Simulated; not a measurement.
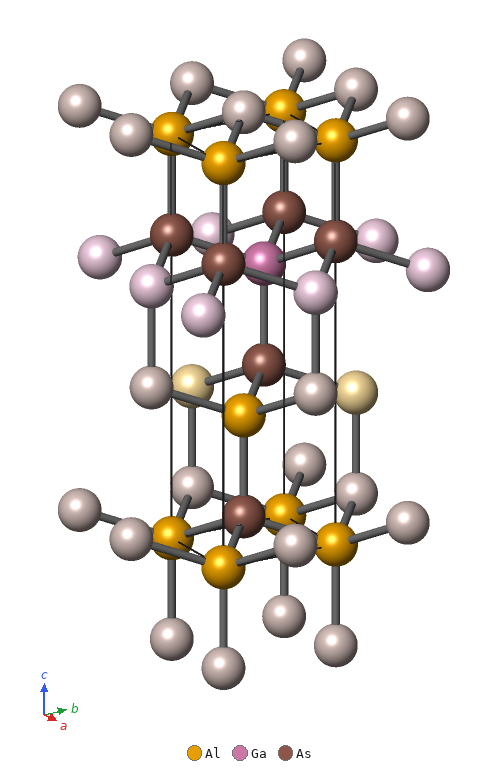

Figure: ball-and-stick view slightly off an axis. Thin lines show the conventional unit cell, with boundary atoms drawn in all their periodic places. Every bond is drawn to its end, so some atoms lie outside the box, in fainter colours.

Al$_{2}$GaAs$_{3}$, space group P3m1 (No. 156), a = 4.054 Å, b = 4.054 Å, c = 9.935 Å, α = 90.00°, β = 90.00°, γ = 120.00°. The initial geometry was a structure type filled with these elements by a generator (whether the compound takes this form wasn't checked). Earlier steps of the study may have refined or changed the cell and positions. It went into a calculation with the program.

This one geometry was computed with an electronic-structure code (DFT, plane waves, PAW) at three levels of theory: PBE, LDA and HSE06.

**Which level gives the highest pressure at this volume, and what does that say about its equilibrium volume?**

Highest: PBE (0.0 GPa), which points to the largest equilibrium volume. Lowest, with the smallest volume: LDA (-3.9 GPa). Levels within 0.5 GPa of each other can't be told apart.

**How does the band gap change with the level of theory?**

LDA: a gap of 0.75 eV, direct; PBE: a gap of 0.95 eV, direct; HSE06: a gap of 1.78 eV, direct.

**Collect the results in a table.**

| level | cutoff (eV) | k-mesh of the run's cell | gap (eV) | pressure (GPa) |
| --- | --- | --- | --- | --- |
| PBE | 420 | 12×12×4 | 0.95 | 0.0 |
| LDA | 420 | 12×12×4 | 0.75 | -3.9 |
| HSE06 | 420 | 6×6×2 | 1.78 | -1.9 |

Gaps are taken on the k-mesh, the band path or extra points of each run.

Wall time of the runs with 6 atoms in the input: LDA single point, 43 s; PBE single point, 44 s; HSE06 single point, 5 min. They ran on 4 threads of Intel Xeon Platinum 8488C (Sapphire Rapids). Launch command: `dft run input.yaml --threads 4 --pin off --max-ram 8192MiB --backend cpu --events-out ev --progress --plain --runs-dir out`. The times give a sense of scale, and aren't a controlled comparison. The hosts were shared, and the program was a development build.
